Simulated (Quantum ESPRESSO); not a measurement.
# Energy and gap at +3 % biaxial strain: honeycomb AlN, 1 layer

**Set-up.** Quantum ESPRESSO 7.5 driven by ASE, PBE, GBRV ultrasoft, ESM (bc1); atomic heights clamped; cell area 8.468 Å² at zero strain.

| strain (%) | energy (meV a cell) | gap on the mesh (eV) |
| --- | --- | --- |
| −3 | 115.34 | 3.147 |
| −1.5 | 29.20 | 3.037 |
| 0 | 0.00 | 2.911 |
| +1.5 | 20.81 | 2.768 |

To predict: What are energy and gap at +3 %, and how stiff is the sheet?

**Worked estimate.** About zero, E'' = (29.20 + 20.81 − 2 × 0.00)/1.5² = 22.23 meV per %² and E' = (20.81 − 29.20)/3 = −2.80 meV per %. With E = A K ε², where K = (C11 + C22)/2 + C12 (C11 + C12 for a hexagonal sheet), K = 22.23 × 10/(2 × 8.468) × 16.02 = 210 N/m. The parabola gives E(+3 %) = 0.00 + 3 × (−2.80) + 4.5 × 22.23 = 91.6 meV. Continuing the last slope, the gap is 2 × 2.768 − 2.911 = 2.625 eV.

What the calculation gave: E = 85.4 meV and the gap 2.608 eV. The parabola misses by +6.2 meV, too high, since bonds soften under tension. The gap's line misses by +0.017 eV.

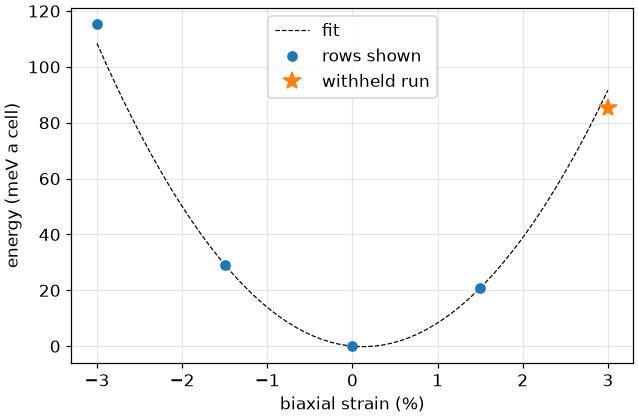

The rows shown, the fit and the withheld run.

**Limits.** Clamped heights stiffen sheets with several planes. Semilocal gap, no spin-orbit coupling.

Measured cost: 32 s on 2 MPI ranks of AMD EPYC 9R45 (Zen 5), shared host (Quantum ESPRESSO, whole script of 5 runs, PBE, AlN, k-mesh 12×12×1, cutoff 40 Ry).
